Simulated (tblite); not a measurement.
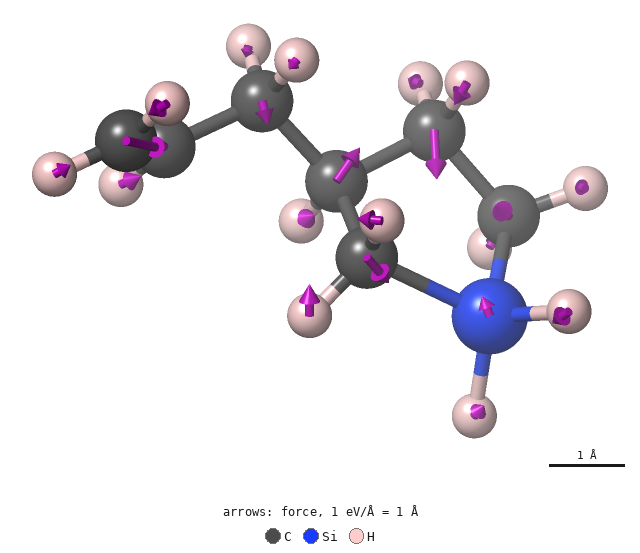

Starting geometry of C$_{7}$H$_{14}$Si with the computed forces as purple arrows. Style: ball-and-stick. Shown from a free direction.

Method: GFN2-xTB geometry optimisation, gas phase (tblite 0.8.0). 

Is this structure relaxed? If not, where do the atoms go?

It isn't relaxed: the largest force vector, on a C atom, is 1.05 eV/Å. The final displacements follow the starting forces only in part (cosine between the two patterns 0.41). Over 41 geometry steps the energy falls by 10.1 kJ/mol. An H atom moves most after the best rigid fit: 0.11 Å. Largest moves by element: H 0.11 Å, C 0.04 Å, Si 0.03 Å. Some distances before and after: C–C 1.559 → 1.530 Å, C–C 1.339 → 1.320 Å, H–Si 1.485 → 1.466 Å, C–Si 1.922 → 1.904 Å. Bond angles that change, for instance: H–Si–H 115.3° → 110.3°, Si–C–H 110.3° → 114.7°, H–C–H 109.6° → 106.5°. The run took 0.26 s on 1 thread of Arm Neoverse V2 (shared host).
